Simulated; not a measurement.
The neutral mendelevium atom in the configuration [Rn] 5f13 7s2 (high spin). Computed with the in-house radial solver: scalar-relativistic Kohn-Sham, BLYP, spin-polarised, spherical densities, point nucleus.

```
Z 101
configuration [Rn] 5f13 7s2
relativity scalar-relativistic
functional b88,lyp
spin polarised
nucleus point
c 137.035999084
```

The run was one of a batch (task.json lists them), launched with:
```bash
python run_ks.py task.json out
```

Wanted: the number of electrons inside radius r (solid) and the radial density 4πr²ρ (dashed).

The count levels off at 101 electrons. Half of them lie within 0.328 bohr, 90 % within 1.33 bohr and 99 % within 3.68 bohr. The radial density has minima at 0.0148, 0.0648, 0.182 and 0.519 bohr, where the count stands at 1.8, 10.7, 30.3 and 63.8; these part the shells that the density resolves.

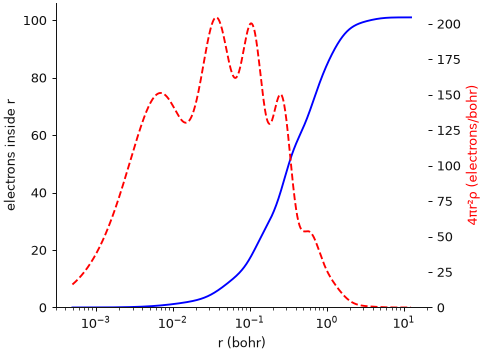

Timing: the run behind this took 0.43 s of wall time on one thread of Arm Neoverse V2. The host was shared with other jobs.
